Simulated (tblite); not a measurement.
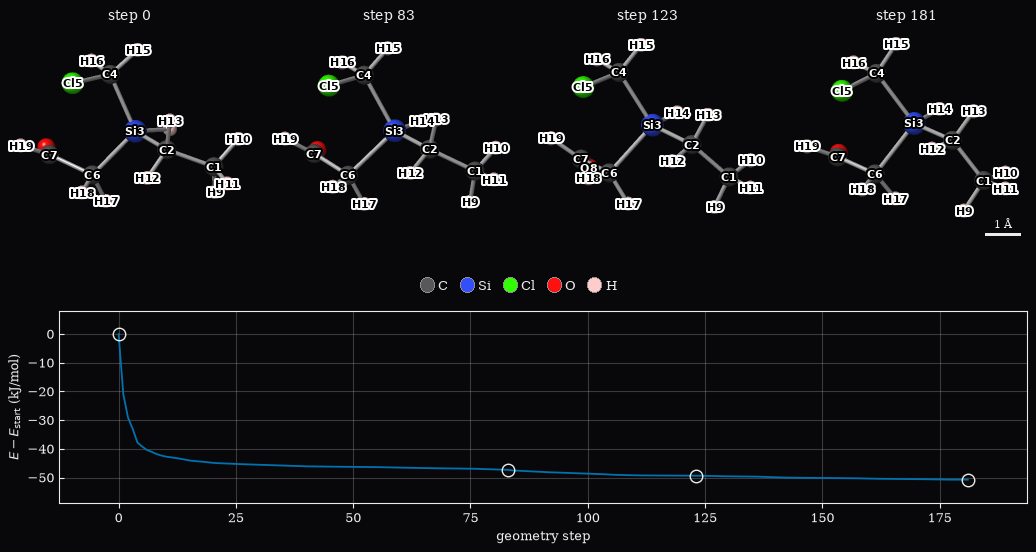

Frames of a relaxation of C5H11ClOSi, marked on the history of the run. The picture is a ball-and-stick view, seen at a tilt.

Computed with GFN2-xTB geometry optimisation, gas phase in tblite. 

Describe the path.

Answer. The largest move after the best rigid fit is that of H10, 1.20 Å. Largest moves by element: H 1.20 Å, O 0.53 Å, C 0.46 Å, Cl 0.38 Å, Si 0.24 Å. Near-neighbour distances that change, for instance: Si3–C6 1.848 → 1.924 Å, Si3–C4 1.872 → 1.917 Å, C1–H10 1.123 → 1.087 Å, C4–Cl5 1.752 → 1.786 Å. Among the angles between lasting bonds that change: C6–C7–H19 122.1° → 113.9°, C2–Si3–H14 105.8° → 113.1°, H12–C2–H13 112.7° → 106.3°. Among other motions, groups turn about C2–Si3 by about 50°. After 181 geometry steps the energy has fallen by 50.7 kJ/mol. The run took 2.7 s on 1 thread of Arm Neoverse N1, on a shared host. From step 0 to 83: O and H atoms move most (0.44 Å), energy −47.3 kJ/mol. From step 83 to 123: O8 moves most (0.65 Å), energy −2.04 kJ/mol. From step 123 to 181: H atoms move most (0.57 Å), energy −1.38 kJ/mol.
